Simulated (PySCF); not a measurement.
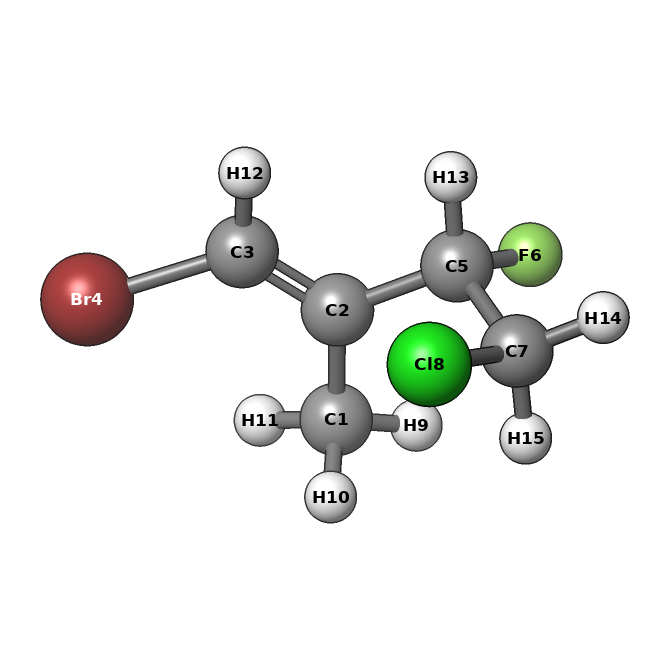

The computed structure is the end point of a GFN2-xTB optimisation. No frequency run is at hand to confirm it as a minimum. Properties computed with B3LYP/pcJ-1 (pcSseg-1 on Br) indirect spin-spin coupling, non-relativistic, gas phase (PySCF 2.14.0). Isotopes: 13C, 19F, 1H.

Give the spin–spin coupling constants of these pairs, with the number of bonds between them: C5/F6, C2/F6, F6/C7, F6/H13, C1/F6, C3/F6, F6/H14, F6/H15.

```json
{"pair": "C5, F6", "bonds apart": "1", "J (Hz)": "−233.2"}
{"pair": "C2, F6", "bonds apart": "2", "J (Hz)": "18.9"}
{"pair": "F6, C7", "bonds apart": "2", "J (Hz)": "31.2"}
{"pair": "F6, H13", "bonds apart": "2", "J (Hz)": "55.3"}
{"pair": "C1, F6", "bonds apart": "3", "J (Hz)": "3.8"}
{"pair": "C3, F6", "bonds apart": "3", "J (Hz)": "9.4"}
{"pair": "F6, H14", "bonds apart": "3", "J (Hz)": "3.0"}
{"pair": "F6, H15", "bonds apart": "3", "J (Hz)": "4.1"}
```

Density functionals are unreliable for couplings to fluorine, so those rows may be far off.

The geometry is semi-empirical. Around Br such bond lengths and angles can be off by a tenth of an ångström or more and by several degrees, and values that hang on the shape move with them.

Run time: the PySCF run behind this (15 atoms in its input) needed 3.6 min on one thread of Arm Neoverse N1, with a peak memory of 1.4 GiB. The host was shared, so the time is rough.
